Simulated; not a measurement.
**Nudged elastic band of GeH₃Cl₃O₂**

System: GeH₃Cl₃O₂.
Method: RKS PBE0/def2-SVP.

One setting was made poor on purpose. It belongs to a series of runs on one base structure; here: band between the two ends. Figures and captions count atoms from 1; the log counts them from 0 in places.

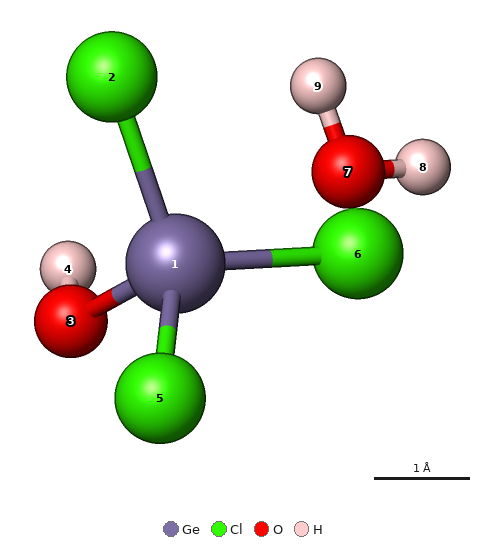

Fig. 1: The starting structure (ball-and-stick view, seen at a tilt; atoms are numbered from 1 in the order of the input). Sticks mark near contacts.

Summary

- outcome: converged
- highest image above the start: 0.615 eV
- highest image above the end: 0.554 eV
- hardware: 4 threads of Arm Neoverse V1, 24 GiB of memory available, shared host
- wall time: 3.9 min (CPU time 15 min)
- peak memory: 0.41 GiB

A deliberately poor setting: few images. Whether the highest image is a saddle point, and of what order, was not checked.

The input
```yaml
crystal:
  periodic: [false, false, false]
  atoms:
    - { symbol: Ge, position_ang: [0.193636, 0.012168, -0.105639] }
    - { symbol: Cl, position_ang: [0.376361, -0.119553, 2.033131] }
    - { symbol: O, position_ang: [1.825808, -0.017681, -0.748605] }
    - { symbol: H, position_ang: [2.309166, -0.816003, -0.502968] }
    - { symbol: Cl, position_ang: [-0.568748, 1.843656, -0.832094] }
    - { symbol: Cl, position_ang: [-0.789842, -1.74595, -0.861621] }
    - { symbol: O, position_ang: [-2.525053, 0.101555, 0.9365] }
    - { symbol: H, position_ang: [-2.822412, -0.742635, 0.57731] }
    - { symbol: H, position_ang: [-2.315016, -0.097356, 1.856588] }
basis:
  gaussian: { orbitals: def2-SVP }
hamiltonian:
  xc: pbe0
neb:
  order_check: false
  images: 3
  f_tol: 0.05
  max_iterations: 60
  climbing: true
  final_atoms:
    - { symbol: Ge, position_ang: [-0.50491244, -0.23746011, -0.73408885] }
    - { symbol: Cl, position_ang: [0.36844832, 0.17400097, 2.90270736] }
    - { symbol: O, position_ang: [1.11449846, -0.54130214, -0.19399252] }
    - { symbol: H, position_ang: [1.23492921, -0.28498792, 0.737908] }
    - { symbol: Cl, position_ang: [-0.82988153, 1.7598897, -1.41723996] }
    - { symbol: Cl, position_ang: [-0.97473314, -1.58142594, -2.30812863] }
    - { symbol: O, position_ang: [-1.5763005, -0.50671202, 0.66175238] }
    - { symbol: H, position_ang: [-2.48063359, -0.19391867, 0.53089275] }
    - { symbol: H, position_ang: [-0.66751478, -0.16988288, 2.17279148] }
  initial_path:
    images:
      - { positions_ang: [[0.193636, 0.012168, -0.105639], [0.376361, -0.119553, 2.033131], [1.825808, -0.017681, -0.748605], [2.309166, -0.816003, -0.502968], [-0.568748, 1.843656, -0.832094], [-0.789842, -1.74595, -0.861621], [-2.525053, 0.101555, 0.9365], [-2.822412, -0.742635, 0.57731], [-2.315016, -0.097356, 1.856588]] }
      - { positions_ang: [[0.09856036, 0.00724085, -0.04876545], [0.17191757, -0.06851899, 2.30545527], [1.75324351, -0.00488246, -0.6532127], [2.15427873, -0.87952909, -0.590182], [-0.80087459, 1.83122291, -0.78195496], [-0.91007375, -1.77502597, -0.81065631], [-2.24746022, 0.04879541, 0.78484463], [-2.66442543, -0.6861126, 0.31334327], [-1.87126619, -0.05498906, 1.83373024]] }
      - { positions_ang: [[0.00348473, 0.0023137, 0.00810811], [-0.03252585, -0.01748499, 2.57777954], [1.68067902, 0.00791608, -0.55782041], [1.99939146, -0.94305517, -0.67739599], [-1.03300117, 1.81878982, -0.73181591], [-1.0303055, -1.80410193, -0.75969162], [-1.96986745, -0.00396418, 0.63318925], [-2.50643886, -0.6295902, 0.04937655], [-1.42751638, -0.01262212, 1.81087249]] }
      - { positions_ang: [[-0.25071386, -0.11757321, -0.36299037], [0.16796123, 0.07825799, 2.74024345], [1.39758874, -0.26669303, -0.37590646], [1.61716033, -0.61402155, 0.030256], [-0.93144135, 1.78933976, -1.07452794], [-1.00251932, -1.69276394, -1.53391013], [-1.77308397, -0.2553381, 0.64747081], [-2.49353622, -0.41175443, 0.29013465], [-1.04751558, -0.0912525, 1.99183198]] }
      - { positions_ang: [[-0.50491244, -0.23746011, -0.73408885], [0.36844832, 0.17400097, 2.90270736], [1.11449846, -0.54130214, -0.19399252], [1.23492921, -0.28498792, 0.737908], [-0.82988153, 1.7598897, -1.41723996], [-0.97473314, -1.58142594, -2.30812863], [-1.5763005, -0.50671202, 0.66175238], [-2.48063359, -0.19391867, 0.53089275], [-0.66751478, -0.16988288, 2.17279148]] }
```

Command:
```bash
dft run input.yaml --threads 4 --pin off --max-ram 5120MiB --backend cpu --events-out ev --progress --plain --runs-dir out
```

Output
```
Engine: dft, aarch64-unknown-linux-gnu
Functional definition: PBE0
  parameter a = 0.25
  parameter kappa = 0.804
  parameter beta = 0.06672455060314922
  exchange = (1 - a)*pbe_x(kappa = kappa, mu = beta*pi^2/3) + a*exact_x
  correlation = pbe_c(beta = beta)
1289 factors; integrals over basis functions are off by at most 5.3e-4 eV
mean field evaluation 1: about -98179.8457 eV, gradient 6.6e1 eV
mean field evaluation 2: about -98162.8826 eV, gradient 1.2e2 eV
mean field evaluation 4: about -98187.4213 eV, gradient 6.0e0 eV
mean field evaluation 8: about -98187.5075 eV, gradient 5.8e-2 eV
mean field evaluation 16: about -98187.5075 eV, gradient 7.8e-6 eV
mean field -98187.50753690 eV, -3608.3243480979 hartree, gradient 7.8e-6 eV, S^2 0.000000; 0 other end points of the search recorded, 0 dependent functions left out
the calculation of the forces begins
reference -98187.50756081 eV, -3608.3243489769 hartree; 51, 51 occupied and 78, 78 virtual orbitals, 1289 factors
1291 factors; integrals over basis functions are off by at most 9.3e-4 eV
mean field evaluation 32: about -98187.4467 eV, gradient 6.8e-6 eV
mean field -98187.44669915 eV, -3608.3221123520 hartree, gradient 6.8e-6 eV, S^2 0.000000; 0 other end points of the search recorded, 0 dependent functions left out
[... from here on the field's lines of each further geometry are left out, up to the last ...]
NEB iter   1: max|band force component| = 6.922e1 eV/Å  barrier→ = 13.9748 eV  barrier← = 13.9139 eV  Δτ_max = 0.2000 Å  (141 SCF iters)
NEB iter   2: max|band force component| = 8.320e0 eV/Å  barrier→ = 2.3272 eV  barrier← = 2.2664 eV  Δτ_max = 0.2000 Å  (101 SCF iters)
NEB iter   3: max|band force component| = 6.102e0 eV/Å  barrier→ = 1.6232 eV  barrier← = 1.5624 eV  Δτ_max = 0.2000 Å  (100 SCF iters)
NEB iter   4: max|band force component| = 1.970e0 eV/Å  barrier→ = 1.3935 eV  barrier← = 1.3327 eV  Δτ_max = 0.2000 Å  (89 SCF iters)
NEB iter   5: max|band force component| = 1.461e0 eV/Å  barrier→ = 1.1623 eV  barrier← = 1.1015 eV  Δτ_max = 0.1809 Å  (89 SCF iters)
NEB iter   6: max|band force component| = 9.780e-1 eV/Å  barrier→ = 1.0367 eV  barrier← = 0.9758 eV  Δτ_max = 0.1162 Å  (89 SCF iters)
NEB iter   7: max|band force component| = 5.715e-1 eV/Å  barrier→ = 0.9872 eV  barrier← = 0.9264 eV  Δτ_max = 0.1349 Å  (89 SCF iters)
NEB iter   8: max|band force component| = 2.718e-1 eV/Å  barrier→ = 0.9600 eV  barrier← = 0.8992 eV  CI = image 2  Δτ_max = 0.1739 Å  (91 SCF iters)
NEB iter   9: max|band force component| = 7.844e-1 eV/Å  barrier→ = 0.9918 eV  barrier← = 0.9310 eV  CI = image 2  Δτ_max = 0.0866 Å  (94 SCF iters)
NEB iter  10: max|band force component| = 6.145e-1 eV/Å  barrier→ = 0.9819 eV  barrier← = 0.9211 eV  CI = image 2  Δτ_max = 0.1711 Å  (89 SCF iters)
NEB iter  11: max|band force component| = 3.799e-1 eV/Å  barrier→ = 0.9236 eV  barrier← = 0.8628 eV  CI = image 2  Δτ_max = 0.1701 Å  (91 SCF iters)
NEB iter  12: max|band force component| = 1.922e-1 eV/Å  barrier→ = 0.8881 eV  barrier← = 0.8273 eV  CI = image 2  Δτ_max = 0.0636 Å  (89 SCF iters)
NEB iter  13: max|band force component| = 3.338e-1 eV/Å  barrier→ = 0.8722 eV  barrier← = 0.8114 eV  CI = image 2  Δτ_max = 0.0321 Å  (89 SCF iters)
NEB iter  14: max|band force component| = 3.001e-1 eV/Å  barrier→ = 0.8643 eV  barrier← = 0.8035 eV  CI = image 2  Δτ_max = 0.0642 Å  (91 SCF iters)
NEB iter  15: max|band force component| = 2.625e-1 eV/Å  barrier→ = 0.8499 eV  barrier← = 0.7891 eV  CI = image 2  Δτ_max = 0.1285 Å  (89 SCF iters)
NEB iter  16: max|band force component| = 1.873e-1 eV/Å  barrier→ = 0.8188 eV  barrier← = 0.7580 eV  CI = image 2  Δτ_max = 0.1992 Å  (90 SCF iters)
NEB iter  17: max|band force component| = 2.835e-1 eV/Å  barrier→ = 0.7604 eV  barrier← = 0.6996 eV  CI = image 2  Δτ_max = 0.0997 Å  (89 SCF iters)
NEB iter  18: max|band force component| = 3.116e-1 eV/Å  barrier→ = 0.7304 eV  barrier← = 0.6695 eV  CI = image 2  Δτ_max = 0.0499 Å  (90 SCF iters)
NEB iter  19: max|band force component| = 2.649e-1 eV/Å  barrier→ = 0.7147 eV  barrier← = 0.6539 eV  CI = image 2  Δτ_max = 0.0499 Å  (92 SCF iters)
NEB iter  20: max|band force component| = 2.560e-1 eV/Å  barrier→ = 0.6987 eV  barrier← = 0.6379 eV  CI = image 2  Δτ_max = 0.0994 Å  (92 SCF iters)
NEB iter  21: max|band force component| = 2.250e-1 eV/Å  barrier→ = 0.6686 eV  barrier← = 0.6077 eV  CI = image 2  Δτ_max = 0.1960 Å  (89 SCF iters)
NEB iter  22: max|band force component| = 4.390e-1 eV/Å  barrier→ = 0.6221 eV  barrier← = 0.5613 eV  CI = image 2  Δτ_max = 0.0993 Å  (90 SCF iters)
NEB iter  23: max|band force component| = 1.730e-1 eV/Å  barrier→ = 0.6188 eV  barrier← = 0.5580 eV  CI = image 2  Δτ_max = 0.2000 Å  (89 SCF iters)
NEB iter  24: max|band force component| = 4.536e-1 eV/Å  barrier→ = 0.6350 eV  barrier← = 0.5742 eV  CI = image 2  Δτ_max = 0.1008 Å  (92 SCF iters)
NEB iter  25: max|band force component| = 1.062e-1 eV/Å  barrier→ = 0.6162 eV  barrier← = 0.5553 eV  CI = image 2  Δτ_max = 0.0501 Å  (91 SCF iters)
NEB iter  26: max|band force component| = 5.367e-2 eV/Å  barrier→ = 0.6153 eV  barrier← = 0.5544 eV  CI = image 2  Δτ_max = 0.0300 Å  (93 SCF iters)
NEB iter  27: max|band force component| = 5.659e-2 eV/Å  barrier→ = 0.6152 eV  barrier← = 0.5544 eV  CI = image 2  Δτ_max = 0.0126 Å  (77 SCF iters)
the calculation of the forces begins
reference -98187.41544300 eV, -3608.3209637097 hartree; 51, 51 occupied and 78, 78 virtual orbitals, 1292 factors
1290 factors; integrals over basis functions are off by at most 1.1e-3 eV
mean field -98186.89238265 eV, -3608.3017415963 hartree, gradient 1.2e-5 eV, S^2 0.000000; 1 other end points of the search recorded, 0 dependent functions left out
the calculation of the forces begins
reference -98186.89240580 eV, -3608.3017424471 hartree; 51, 51 occupied and 78, 78 virtual orbitals, 1290 factors
NEB iter  28: max|band force component| = 1.637e-2 eV/Å  barrier→ = 0.6152 eV  barrier← = 0.5543 eV  CI = image 2  Δτ_max = 0.0000 Å  (163 SCF iters)
```

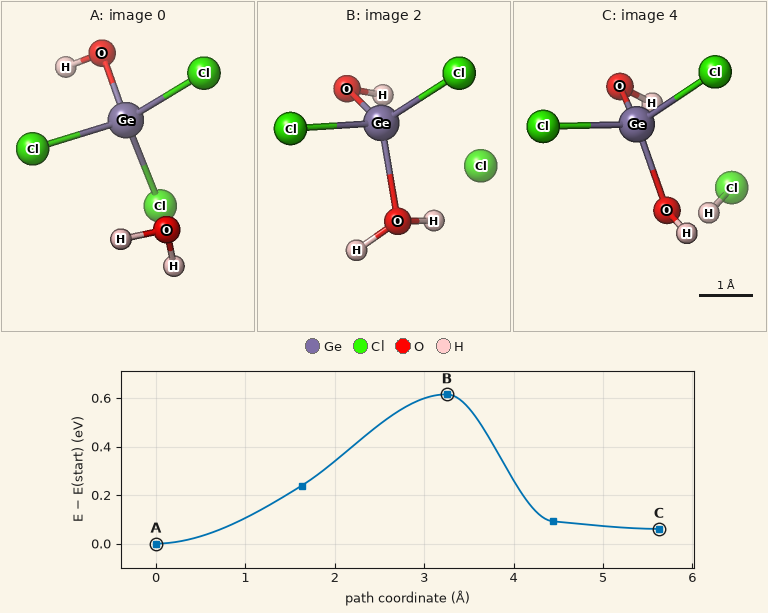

Fig. 2: Images of the last band (counted from 0; ball-and-stick, seen at a tilt) above the energy along the path; the line is a cubic interpolation that uses the forces. The highest image is number 2, 0.615 eV above the start and 0.554 eV above the end (the climbing image); the end lies 0.061 eV above the start. The path is 5.63 Å long. The band converged in 28 iterations.

```
Total energy: -98186.89240580 eV, -3608.3017424471 hartree
Atom 0 at    -0.392145    -0.018474    -0.450988 Å, force    -0.006844    -0.003136    -0.011290 eV/Å
Atom 1 at     0.287961     0.747270     2.111743 Å, force     0.005083     0.001392     0.004123 eV/Å
Atom 2 at     1.118551    -0.859338    -0.258773 Å, force    -0.004280     0.001935     0.004530 eV/Å
Atom 3 at     1.507663    -0.533414     0.573501 Å, force     0.002518    -0.001081     0.001139 eV/Å
Atom 4 at    -0.542524     2.011987    -1.023764 Å, force    -0.000229     0.000691     0.000563 eV/Å
Atom 5 at    -1.334677    -1.152632    -2.011163 Å, force     0.001863     0.001282     0.001840 eV/Å
Atom 6 at    -1.744343    -0.395832     0.850181 Å, force    -0.000900     0.008012    -0.017144 eV/Å
Atom 7 at    -2.072441    -1.309392     0.857258 Å, force     0.004361    -0.002056     0.008415 eV/Å
Atom 8 at    -1.144145    -0.071974     1.704607 Å, force    -0.001570    -0.007039     0.007824 eV/Å
Dipole moment:    -0.449016    -0.430493     0.071620 e Å
this run last wrote the band of iteration 28 to [file]
```

The last band as extended XYZ (Å, eV, eV/Å)
```
9
Properties=species:S:1:pos:R:3:forces:R:3 image=0 energy=-98187.50754
Ge    0.1936    0.0122   -0.1056   -0.0126   0.0075  -0.0046
Cl    0.3764   -0.1196    2.0331    0.0018  -0.0018   0.0003
O     1.8258   -0.0177   -0.7486    0.0148  -0.0011  -0.0046
H     2.3092   -0.8160   -0.5030    0.0030  -0.0011   0.0010
Cl   -0.5687    1.8437   -0.8321    0.0014  -0.0017   0.0031
Cl   -0.7898   -1.7459   -0.8616    0.0018  -0.0025   0.0003
O    -2.5251    0.1016    0.9365   -0.0041   0.0030   0.0031
H    -2.8224   -0.7426    0.5773   -0.0037  -0.0038   0.0014
H    -2.3150   -0.0974    1.8566   -0.0023   0.0015   0.0001
9
Properties=species:S:1:pos:R:3:forces:R:3 image=1 energy=-98187.26880
Ge   -0.1317   -0.0227   -0.1691    0.0362  -0.0034   0.0462
Cl    0.4095    0.2441    1.9972    0.0181  -0.0689  -0.0209
O     1.4733   -0.6138   -0.6000    0.0602   0.0389  -0.0536
H     2.0682   -0.4388    0.1409    0.0856   0.0238  -0.0644
Cl   -0.5037    1.9462   -0.9018   -0.0020  -0.0125   0.0120
Cl   -1.1935   -1.4255   -1.4616    0.0237  -0.0516   0.0870
O    -2.1054   -0.1351    0.8726   -0.0531   0.0348   0.0071
H    -2.4843   -1.0024    0.6646   -0.0599   0.0447  -0.0275
H    -1.8485   -0.1338    1.8097   -0.1087  -0.0058   0.0142
9
Properties=species:S:1:pos:R:3:forces:R:3 image=2 energy=-98186.89238
Ge   -0.3921   -0.0185   -0.4510   -0.0068  -0.0031  -0.0113
Cl    0.2880    0.7473    2.1117    0.0051   0.0014   0.0041
O     1.1186   -0.8593   -0.2588   -0.0043   0.0019   0.0045
H     1.5077   -0.5334    0.5735    0.0025  -0.0011   0.0011
Cl   -0.5425    2.0120   -1.0238   -0.0002   0.0007   0.0006
Cl   -1.3347   -1.1526   -2.0112    0.0019   0.0013   0.0018
O    -1.7443   -0.3958    0.8502   -0.0009   0.0080  -0.0171
H    -2.0724   -1.3094    0.8573    0.0044  -0.0021   0.0084
H    -1.1441   -0.0720    1.7046   -0.0016  -0.0070   0.0078
9
Properties=species:S:1:pos:R:3:forces:R:3 image=3 energy=-98187.41542
Ge   -0.5404   -0.1428   -0.6906    0.0056  -0.0059  -0.0150
Cl    0.3556    0.4530    2.7515    0.0001  -0.0134   0.0237
O     1.0416   -0.7057   -0.2301   -0.0132   0.0118  -0.0073
H     1.2675   -0.3964    0.6644   -0.0035   0.0046   0.0098
Cl   -0.5686    1.9139   -1.2184   -0.0043  -0.0033  -0.0101
Cl   -1.2186   -1.3568   -2.2979   -0.0023  -0.0136  -0.0102
O    -1.6833   -0.3198    0.6651   -0.0109   0.0034   0.0037
H    -2.2374   -1.1086    0.5965    0.0060   0.0092  -0.0147
H    -0.7324    0.0813    2.1120    0.0225   0.0071   0.0201
9
Properties=species:S:1:pos:R:3:forces:R:3 image=4 energy=-98187.44670
Ge   -0.5049   -0.2375   -0.7341   -0.0092  -0.0018   0.0062
Cl    0.3684    0.1740    2.9027   -0.0012  -0.0046  -0.0075
O     1.1145   -0.5413   -0.1940   -0.0094   0.0062   0.0093
H     1.2349   -0.2850    0.7379    0.0194  -0.0019   0.0085
Cl   -0.8299    1.7599   -1.4172   -0.0025  -0.0018  -0.0004
Cl   -0.9747   -1.5814   -2.3081   -0.0021  -0.0041  -0.0033
O    -1.5763   -0.5067    0.6618    0.0061   0.0060  -0.0261
H    -2.4806   -0.1939    0.5309   -0.0042   0.0005   0.0079
H    -0.6675   -0.1699    2.1728    0.0031   0.0016   0.0054
```
